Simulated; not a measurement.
# Single-point calculation of Si₃H₇

The run: single-point calculation of Si₃H₇, multiplicity 2. Method and program: MP2/def2-SVP, UHF.

The geometry was optimised with PBE0/def2-SVP.

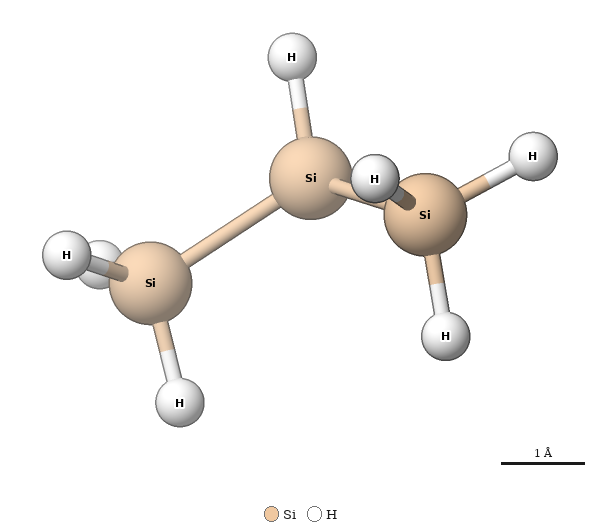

The structure (ball-and-stick view, seen at a tilt). Bond lengths as drawn: H–Si 1.49 to 1.50 Å and Si–Si 2.33 Å.

### Input
```yaml
crystal:
  periodic: [false, false, false]
  atoms:
    - {symbol: Si, position_ang: [-1.646986, 0.428807, -1.523673]}
    - {symbol: Si, position_ang: [-0.529924, 0.174707, 0.509044]}
    - {symbol: Si, position_ang: [1.183668, 1.682933, 0.991955]}
    - {symbol: H, position_ang: [-2.510601, -0.763779, -1.782255]}
    - {symbol: H, position_ang: [-2.510652, 1.652644, -1.544329]}
    - {symbol: H, position_ang: [-0.634144, 0.545142, -2.617171]}
    - {symbol: H, position_ang: [-1.452799, -0.061560, 1.665447]}
    - {symbol: H, position_ang: [2.101849, 1.759573, -0.185408]}
    - {symbol: H, position_ang: [1.954782, 1.212851, 2.183317]}
    - {symbol: H, position_ang: [0.661986, 3.057841, 1.277572]}
basis:
  gaussian: {orbitals: def2-SVP}
magnetization: {spin_polarized: true, initial_magnetization: 1}
correlation: {method: mp2, frozen_orbitals: {H: 0, Si: 5}}
```

Machine: 8 threads of Arm Neoverse V2, 24 GiB of memory available, shared host.

Launched with:
```bash
dft run input.yaml --threads 8 --pin off --max-ram 17400MiB --events-out events.jsonl --progress --plain --runs-dir runs
```

### The program's output
```
Functional definition: HF
  name "HF"
  exchange = exact_x
  correlation = 0
865 factors; integrals over basis functions are off by at most 1.2e-3 eV
mean field evaluation 1: about -23687.3626 eV, gradient 1.1e1 eV
mean field evaluation 2: about -23687.3634 eV, gradient 1.1e1 eV
mean field evaluation 4: about -23688.9485 eV, gradient 7.9e-1 eV
mean field evaluation 8: about -23688.9622 eV, gradient 1.4e-3 eV
mean field -23688.96218820 eV, -870.5533034612 hartree, gradient 2.0e-6 eV, S^2 0.760516; 0 other end points of the search recorded, 0 dependent functions left out
15 core orbitals not correlated: weight in the atoms' cores, before any rotation towards them, 1.000 or more for the frozen orbitals, at most 0.000 for the correlated occupied ones
reference -23688.96218820 eV, -870.5533034612 hartree; 10, 9 occupied and 64, 65 virtual orbitals, 865 factors
second order -7.87996121 eV of doubles, -0.00000000 eV of singles
Total energy: -23696.84214941 eV, -870.8428866945 hartree
```

### Summary

```csv
quantity,value
outcome,converged
total energy,−870.842887 hartree
SCF energy,−870.553303 hartree
MP2 energy,−870.842887 hartree
correlation energy,−0.289583 hartree
basis functions,89
⟨S²⟩,0.761
SCF solution under orbital rotations,stable
peak memory,0.18 GiB
```

Timing: the run behind this (10 atoms in its input) needed 0.34 s of wall time on 8 threads of Arm Neoverse V2. The machine was shared, and the program was a development build.
